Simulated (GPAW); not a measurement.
# Eigenchannels: one Ga atom in a Si chain

The transmission of one Ga atom in a Si chain is taken apart here into eigenchannels, independent ways through the junction (RPBE in GPAW, DZP basis). They are numbered by size at each energy, so that one number can stand for different waves at different energies. The atoms stand where they were built, without relaxation. Both spins are treated alike.

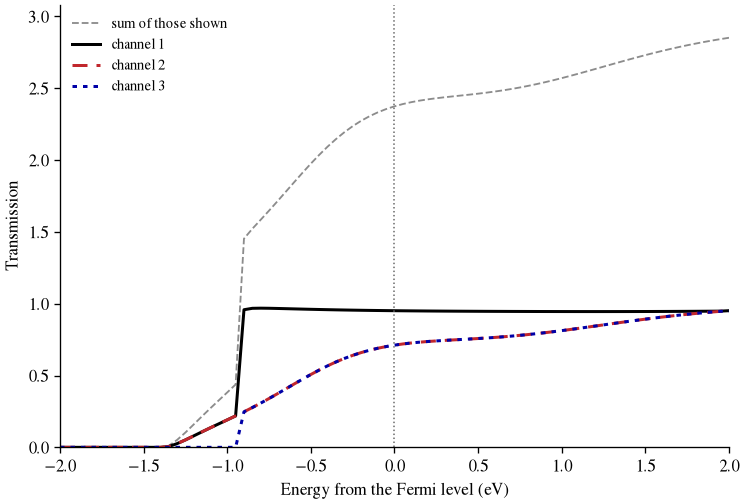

At the Fermi level channel 1, channel 2 and channel 3 pass 0.95, 0.71 and 0.71 of an electron wave for each spin. In this window channel 2 passes more than a tenth only from −1.15 eV on. The leads are straight, evenly spaced chains, which a free chain of such atoms needn't be.

Unless a measurement is named, the values are calculated.

Measured cost: 28 s on 1 thread of Arm Neoverse V2, shared host (GPAW, transmission, RPBE, LCAO, GaSi10, 11 atoms, k-mesh 1×1×3, basis dzp, transverse mesh 1×1).
